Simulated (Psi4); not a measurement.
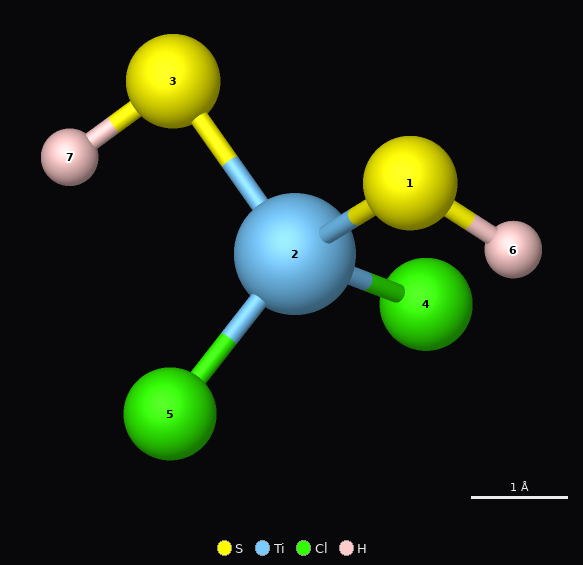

*The structure (ball-and-stick view, seen at a tilt; atoms are numbered from 1 in the order of the input). Sticks mark near contacts.*

# TiH2S2Cl2: property calculation

The run: property calculation of TiH2S2Cl2, SMILES [SH][Ti]([SH])([Cl])[Cl]. Method and program: PBE0/def2-TZVPP, RKS, dispersion D4 (Psi4 1.11).

The geometry was optimised with PBE0/def2-TZVP.

The input (run.py):
```python
import psi4

psi4.set_memory('3300 MB')
psi4.set_num_threads(2)
psi4.set_output_file('psi4.out', False)

mol = psi4.geometry("""
0 1
S
Ti 1 2.25884
S 2 2.25895 1 102.18216
Cl 2 2.179916 1 108.88798 3 118.96176
Cl 2 2.17995 4 111.85123 1 -124.41445
H 1 1.348988 2 90.36999 4 -24.42051
H 3 1.348646 2 90.4419 4 106.72599
units angstrom
symmetry c1
""")

psi4.set_options({
    'basis': 'def2-TZVPP',
    'reference': 'rks',
    'scf_type': 'df',
    'dft_radial_points': 99,
    'dft_spherical_points': 590,
})

result, w = psi4.energy("pbe0-d4", molecule=mol, return_wfn=True)
psi4.oeprop(w, "DIPOLE", "MULLIKEN_CHARGES", "LOWDIN_CHARGES", "WIBERG_LOWDIN_INDICES")
print(f'pbe0-d4 energy: {result:.10f} Eh')
```

Launch command:
```bash
python run.py
```

What the program printed:
```
Psi4 1.11 release

   => Loading Basis Set <=

    Name: DEF2-TZVPP
    Role: ORBITAL
    Keyword: BASIS

   => PBE0-D4(BJ,EEQ)ATM: Empirical Dispersion <=

        a1 =       0.400856
        a2 =       5.029288
       alp =      16.000000
        s6 =       1.000000
        s8 =       1.200655
        s9 =       1.000000
        ga =       3.000000
        gc =       2.000000
        wf =       6.000000

         ---------------------------------------------------------
                                   SCF
                              RKS Reference
                        2 Threads,   3147 MiB Core
         ---------------------------------------------------------

  ==> Geometry <==

    Molecular point group: c1
    Full point group: C1

    Geometry (in Angstrom), charge = 0, multiplicity = 1:

       Center              X                  Y                   Z               Mass
    ------------   -----------------  -----------------  -----------------  -----------------
         S            0.000508161910     0.026137111847    -2.234432294012    31.972071174400
         TI           0.000508161910     0.026137111847     0.024407705988    47.947941980000
         S            0.000508161910    -2.181945053329     0.501092354717    31.972071174400
         CL           1.805108627071     1.024869583620     0.730087787911    34.968852682000
         CL          -1.803323851793     0.935596211128     0.843709979617    34.968852682000
         H            0.805126676716     1.108856737010    -2.243143382430     1.007825032230
         H           -0.923471464042    -1.984817658188     1.463510389786     1.007825032230

  Running in c1 symmetry.

  Rotational constants: A =      0.03862  B =      0.03841  C =      0.03590 [cm^-1]
  Rotational constants: A =   1157.91877  B =   1151.48333  C =   1076.35966 [MHz]
  Nuclear repulsion =  620.701050877655462

  Charge       = 0
  Multiplicity = 1
  Electrons    = 90
  Nalpha       = 45
  Nbeta        = 45

  ==> Algorithm <==

  SCF Algorithm Type is DF.
  DIIS enabled.
  MOM disabled.
  Fractional occupation disabled.
  Guess Type is SAD.
  Energy threshold   = 1.00e-06
  Density threshold  = 1.00e-06
  Integral threshold = 1.00e-12

  ==> Primary Basis <==

  Basis Set: DEF2-TZVPP
    Blend: DEF2-TZVPP
    Number of shells: 86
    Number of basis functions: 260
    Number of Cartesian functions: 302
    Spherical Harmonics?: true
    Max angular momentum: 4

  ==> DFT Potential <==

   => LibXC <=

    Version 7.1.2

   => Composite Functional: PBE0-D4BJEEQATM <=

    PBE0-d4bjeeqatm Hyb-GGA Exchange-Correlation Functional

    Deriv               =              1
    GGA                 =           TRUE
    Meta                =          FALSE

    Exchange Hybrid     =           TRUE
    MP2 Hybrid          =          FALSE

   => Exchange Functionals <=

    0.7500   Perdew, Burke & Ernzerhof

   => Exact (HF) Exchange <=

    0.2500               HF

   => Correlation Functionals <=

    1.0000   Perdew, Burke & Ernzerhof

   => LibXC Density Thresholds  <==

    XC_HYB_GGA_XC_PBEH:  1.00E-15

   => Molecular Quadrature <=

    Radial Scheme          =       TREUTLER
    Pruning Scheme         =           NONE
    Nuclear Scheme         =       TREUTLER

    Blocking Scheme        =         OCTREE
    BS radius alpha        =              1
    Pruning alpha          =              1
    Radial Points          =             99
    Spherical Points       =            590
    Total Points           =         389723
    Total Blocks           =           2924
    Max Points             =            256
    Max Functions          =            222
    Weights Tolerance      =       1.00E-15

   => Loading Basis Set <=

    Name: (DEF2-TZVPP AUX)
    Role: JKFIT
    Keyword: DF_BASIS_SCF

  ==> Integral Setup <==

  DFHelper Memory: AOs need 0.394 GiB; user supplied 0.577 GiB.
  SCF_SUBTYPE=INCORE selected. In-core MEM_DF algorithm will be used.
  Using in-core AOs.

  ==> MemDFJK: Density-Fitted J/K Matrices <==

    J tasked:                   Yes
    K tasked:                   Yes
    wK tasked:                   No
    Memory [MiB]:               590
    Algorithm:                 Core
    Schwarz Cutoff:           1E-12
    Mask sparsity (%):       9.8166
    Fitting Condition:        1E-10

   => Auxiliary Basis Set <=

  Basis Set: (DEF2-TZVPP AUX)
    Blend: DEF2-UNIVERSAL-JKFIT
    Number of shells: 222
    Number of basis functions: 812
    Number of Cartesian functions: 1037
    Spherical Harmonics?: true
    Max angular momentum: 6

  Cached 100.0% of DFT collocation blocks in 1.728 [GiB].

  Minimum eigenvalue in the overlap matrix is 1.5531086514E-03.
  Reciprocal condition number of the overlap matrix is 2.9482960957E-04.
    Using symmetric orthogonalization.

  ==> Pre-Iterations <==

  SCF Guess: Superposition of Atomic Densities via on-the-fly atomic UHF (no occupation information).

   -------------------------
    Irrep   Nso     Nmo
   -------------------------
     A        260     260
   -------------------------
    Total     260     260
   -------------------------

  ==> Iterations <==

                           Total Energy        Delta E     RMS |[F,P]|

   @DF-RKS iter SAD: -2566.53834145937662   -2.56654e+03   0.00000e+00
   @DF-RKS iter   1: -2566.79083489382583   -2.52493e-01   2.80125e-03 ADIIS/DIIS
   @DF-RKS iter   2: -2566.82957118938475   -3.87363e-02   2.22459e-03 ADIIS/DIIS
   @DF-RKS iter   3: -2566.95004944984885   -1.20478e-01   3.95407e-04 ADIIS/DIIS
   @DF-RKS iter   4: -2566.95525653042841   -5.20708e-03   1.24393e-04 ADIIS/DIIS
   @DF-RKS iter   5: -2566.95492648793788    3.30042e-04   1.69713e-04 ADIIS/DIIS
   @DF-RKS iter   6: -2566.95578613791622   -8.59650e-04   1.73065e-05 DIIS
   @DF-RKS iter   7: -2566.95579509739582   -8.95948e-06   3.78935e-06 DIIS
   @DF-RKS iter   8: -2566.95579574402745   -6.46632e-07   1.09419e-06 DIIS
   @DF-RKS iter   9: -2566.95579580897993   -6.49525e-08   3.97504e-07 DIIS
  Energy and wave function converged.

  ==> Post-Iterations <==

   Electrons on quadrature grid:
      Ntotal   =   90.0000001445 ; deviation = 1.445e-07

    Orbital Energies [Eh]
    ---------------------

    Doubly Occupied:

       1A   -179.211484     2A   -101.712570     3A   -101.712323
       4A    -89.041375     5A    -89.040470     6A    -20.095772
       7A    -16.776576     8A    -16.775619     9A    -16.775163
      10A     -9.540135    11A     -9.539880    12A     -8.022772
      13A     -8.021825    14A     -7.269610    15A     -7.269354
      16A     -7.268199    17A     -7.267917    18A     -7.267889
      19A     -7.267666    20A     -5.958188    21A     -5.957269
      22A     -5.954375    23A     -5.953446    24A     -5.953398
      25A     -5.952409    26A     -2.499089    27A     -1.597861
      28A     -1.594786    29A     -1.592784    30A     -0.844953
      31A     -0.838755    32A     -0.758548    33A     -0.752375
      34A     -0.450529    35A     -0.436598    36A     -0.410307
      37A     -0.401211    38A     -0.381334    39A     -0.372139
      40A     -0.369676    41A     -0.355165    42A     -0.349522
      43A     -0.343230    44A     -0.311080    45A     -0.298167

    Virtual:

      46A     -0.128211    47A     -0.115757    48A     -0.098958
      49A     -0.098447    50A     -0.091094    51A     -0.009203
      52A      0.019341    53A      0.050407    54A      0.074814
      55A      0.087462    56A      0.089808    57A      0.105412
      58A      0.110175    59A      0.129942    60A      0.147627
      61A      0.148970    62A      0.173729    63A      0.194529
      64A      0.200865    65A      0.221235    66A      0.233560
      67A      0.248644    68A      0.261312    69A      0.272402
      70A      0.290445    71A      0.294634    72A      0.303421
      73A      0.311322    74A      0.315216    75A      0.325785
      76A      0.328833    77A      0.339976    78A      0.358716
      79A      0.377926    80A      0.407202    81A      0.409269
      82A      0.413407    83A      0.436603    84A      0.444690
      85A      0.449432    86A      0.454068    87A      0.467194
      88A      0.473789    89A      0.482844    90A      0.517991
      91A      0.541699    92A      0.542573    93A      0.585943
      94A      0.592282    95A      0.597495    96A      0.599895
      97A      0.622147    98A      0.632567    99A      0.640194
     100A      0.675973   101A      0.689473   102A      0.702898
     103A      0.787591   104A      0.822280   105A      0.836368
     106A      0.836691   107A      0.854290   108A      0.876098
     109A      0.913869   110A      0.933018   111A      0.975870
     112A      1.029311   113A      1.031908   114A      1.053770
     115A      1.062909   116A      1.154854   117A      1.209288
     118A      1.228660   119A      1.234971   120A      1.239167
     121A      1.263969   122A      1.360143   123A      1.374971
     124A      1.424587   125A      1.461211   126A      1.467185
     127A      1.503469   128A      1.527440   129A      1.530683
     130A      1.548748   131A      1.556314   132A      1.564090
     133A      1.580975   134A      1.609767   135A      1.617240
     136A      1.636604   137A      1.651355   138A      1.708567
     139A      1.723352   140A      1.740520   141A      1.753500
     142A      1.772013   143A      1.775174   144A      1.782147
     145A      1.790611   146A      1.792657   147A      1.808338
     148A      1.826978   149A      1.838744   150A      1.844303
     151A      1.860149   152A      1.878729   153A      1.890408
     154A      1.892912   155A      1.896077   156A      1.912889
     157A      1.926350   158A      1.929926   159A      1.952758
     160A      1.960041   161A      1.995174   162A      2.032747
     163A      2.056412   164A      2.067958   165A      2.072437
     166A      2.074788   167A      2.090653   168A      2.125552
     169A      2.143117   170A      2.161426   171A      2.165184
     172A      2.223057   173A      2.225508   174A      2.252963
     175A      2.255883   176A      2.267761   177A      2.278118
     178A      2.316301   179A      2.322917   180A      2.325074
     181A      2.346051   182A      2.350660   183A      2.419525
     184A      2.433273   185A      2.443389   186A      2.466499
     187A      2.485679   188A      2.629346   189A      2.668108
     190A      2.836844   191A      2.870050   192A      2.874561
     193A      2.893176   194A      2.918349   195A      2.955311
     196A      2.969235   197A      2.976925   198A      3.114203
     199A      3.185865   200A      3.205975   201A      3.218430
     202A      3.237722   203A      3.266741   204A      3.276524
     205A      3.332711   206A      3.348146   207A      3.367205
     208A      3.394496   209A      3.405042   210A      3.449337
     211A      3.495363   212A      3.594370   213A      3.624426
     214A      3.630814   215A      3.812766   216A      3.822605
     217A      3.965632   218A      3.967024   219A      3.990549
     220A      4.000200   221A      4.097058   222A      4.104069
     223A      4.585147   224A      4.593653   225A      6.773135
     226A      6.775361   227A      6.793048   228A      6.801722
     229A      6.813247   230A      6.818877   231A      6.862923
     232A      6.868225   233A      7.273863   234A      7.276065
     235A      8.063055   236A      8.065881   237A      8.081312
     238A      8.086788   239A      8.159935   240A      8.182875
     241A      8.209763   242A      8.234535   243A      8.247237
     244A      8.274337   245A      8.925135   246A      8.953167
     247A      9.278674   248A      9.320080   249A      9.365352
     250A      9.449958   251A     10.809621   252A     10.824979
     253A     10.835744   254A     10.845702   255A     11.192693
     256A     11.354360   257A     19.827678   258A     19.851112
     259A     25.001146   260A     25.149705

    Final Occupation by Irrep:
              A
    DOCC [    45 ]
    NA   [    45 ]
    NB   [    45 ]

  @DF-RKS Final Energy: -2566.95579580897993

   => Energetics <=

    Nuclear Repulsion Energy =            620.7010508776554616
    One-Electron Energy =               -4774.2024872719612176
    Two-Electron Energy =                1699.7981493104498441
    DFT Exchange-Correlation Energy =    -113.2427348601716517
    Empirical Dispersion Energy =          -0.0097738649523017
    VV10 Nonlocal Energy =                  0.0000000000000000
    Total Energy =                      -2566.9557958089799286

Computation Completed

Properties will be evaluated at   0.000000,   0.000000,   0.000000 [a0]

Properties computed using the SCF density matrix

 Multipole Moments:

 ------------------------------------------------------------------------------------
     Multipole            Electronic (a.u.)      Nuclear  (a.u.)        Total (a.u.)
 ------------------------------------------------------------------------------------

 L = 1.  Multiply by 2.5417464519 to convert [e a0] to [Debye]
 Dipole X            :          0.0878424           -0.1144472           -0.0266049
 Dipole Y            :          2.7709744           -2.7702497            0.0007247
 Dipole Z            :          2.3105140           -2.3083769            0.0021371
 Magnitude           :                                                    0.0267004

 ------------------------------------------------------------------------------------

	total time  =         21 seconds =       0.35 minutes

Properties will be evaluated at   0.000000,   0.000000,   0.000000 [a0]
OEProp: No title given, name of density matrix used for the following properties is 'SCF density'

 Multipole Moments:

 ------------------------------------------------------------------------------------
     Multipole            Electronic (a.u.)      Nuclear  (a.u.)        Total (a.u.)
 ------------------------------------------------------------------------------------

 L = 1.  Multiply by 2.5417464519 to convert [e a0] to [Debye]
 Dipole X            :          0.0878424           -0.1144472           -0.0266049
 Dipole Y            :          2.7709744           -2.7702497            0.0007247
 Dipole Z            :          2.3105140           -2.3083769            0.0021371
 Magnitude           :                                                    0.0267004

 ------------------------------------------------------------------------------------
  Mulliken Charges: (a.u.)
   Center  Symbol    Alpha    Beta     Spin     Total
       1     S     8.09334  8.09334  0.00000 -0.18668
       2    TI    10.74005 10.74005  0.00000  0.51989
       3     S     8.09386  8.09386  0.00000 -0.18772
       4    CL     8.60039  8.60039  0.00000 -0.20079
       5    CL     8.60074  8.60074  0.00000 -0.20147
       6     H     0.43628  0.43628  0.00000  0.12744
       7     H     0.43534  0.43534  0.00000  0.12933

   Total alpha = 45.00000, Total beta = 45.00000, Total charge = -0.00000

  Lowdin Charges: (a.u.)
   Center  Symbol    Alpha    Beta     Spin     Total
       1     S     7.72972  7.72972  0.00000  0.54056
       2    TI    11.85676 11.85676  0.00000 -1.71351
       3     S     7.72892  7.72892  0.00000  0.54216
       4    CL     8.29179  8.29179  0.00000  0.41643
       5    CL     8.29193  8.29193  0.00000  0.41614
       6     H     0.55059  0.55059  0.00000 -0.10118
       7     H     0.55030  0.55030  0.00000 -0.10060

  Total alpha = 45.00000, Total beta = 45.00000, Total charge = -0.00000

  Wiberg Bond Indices using Orthogonal Lowdin Orbitals:

  Irrep: 1 Size: 7 x 7

                 1                   2                   3                   4                   5

    1     0.00000000000000     1.94354508572933     0.07302707596788     0.04871785652591     0.06542637978420
    2     1.94354508572933     0.00000000000000     1.94614287500326     2.17668621561596     2.17599893793185
    3     0.07302707596788     1.94614287500326     0.00000000000000     0.06390924779528     0.04654818968638
    4     0.04871785652591     2.17668621561596     0.06390924779528     0.00000000000000     0.04802747176021
    5     0.06542637978420     2.17599893793185     0.04654818968638     0.04802747176021     0.00000000000000
    6     1.15189951117842     0.21708125732191     0.00785466496830     0.01173696618176     0.00398140731343
    7     0.00678377418815     0.21739178887302     1.15200672131032     0.00404226460961     0.01247491183171

                 6                   7

    1     1.15189951117842     0.00678377418815
    2     0.21708125732191     0.21739178887302
    3     0.00785466496830     1.15200672131032
    4     0.01173696618176     0.00404226460961
    5     0.00398140731343     0.01247491183171
    6     0.00000000000000     0.00110353685910
    7     0.00110353685910     0.00000000000000

  Atomic Valences:

 #  #
 Irrep: 1
      1:    3.289399683373876
      2:    8.676846160475328
      3:    3.289488774731415
      4:    2.353120022488730
      5:    2.352457298307778
      6:    1.393657343822910
      7:    1.393802997671911
```

Standard output:
```
pbe0-d4 energy: -2566.9557958090 Eh
```

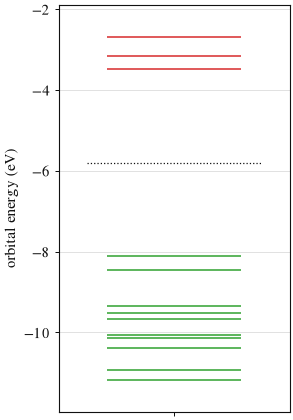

*Orbital energies near the frontier; the dotted line parts filled from empty levels, and levels within 0.02 eV of each other stand side by side.*

Highest filled −8.11 eV, lowest empty −3.49 eV, 4.62 eV apart.

Key numbers:

| quantity | value |
| --- | --- |
| outcome | converged |
| total energy | −2566.955796 hartree |
| dispersion energy | −0.009774 hartree |
| basis functions | 260 |
| HOMO | −8.11 eV |
| LUMO | −3.49 eV |
| dipole moment | 0.07 D |
| hardware | 2 threads of Intel Xeon @ 2.50GHz (Skylake/Cascade Lake), 96 GiB of memory available, shared host |
| wall time | 23 s (CPU time 68 s) |
| peak memory | 2.5 GiB |
